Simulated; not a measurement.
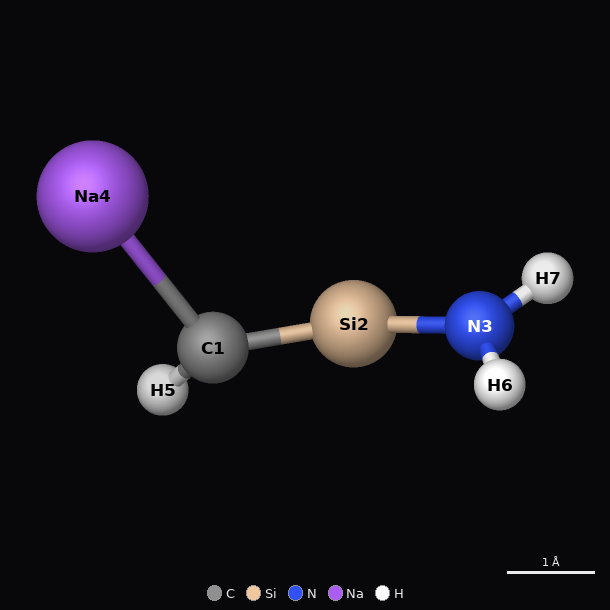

Numbered structure. State: charge +1, singlet. The computed structure is the end point of a PBE0-D4/def2-TZVP optimisation. No frequency run is at hand to confirm it as a minimum.

Estimate the angles Si2–C1–Na4, Si2–C1–H5, Na4–C1–H5, C1–Si2–N3, Si2–N3–H6, Si2–N3–H7, H6–N3–H7.

```csv
angle,degrees
Si2–C1–Na4,119.2
Si2–C1–H5,121.2
Na4–C1–H5,105.3
C1–Si2–N3,143.9
Si2–N3–H6,123.0
Si2–N3–H7,122.9
H6–N3–H7,113.3
```

The PBE0-D4/def2-TZVP run behind this (7 atoms in its input) took 39 s of wall time on 2 threads of Arm Neoverse V1. The host was shared, and the program was a development build.
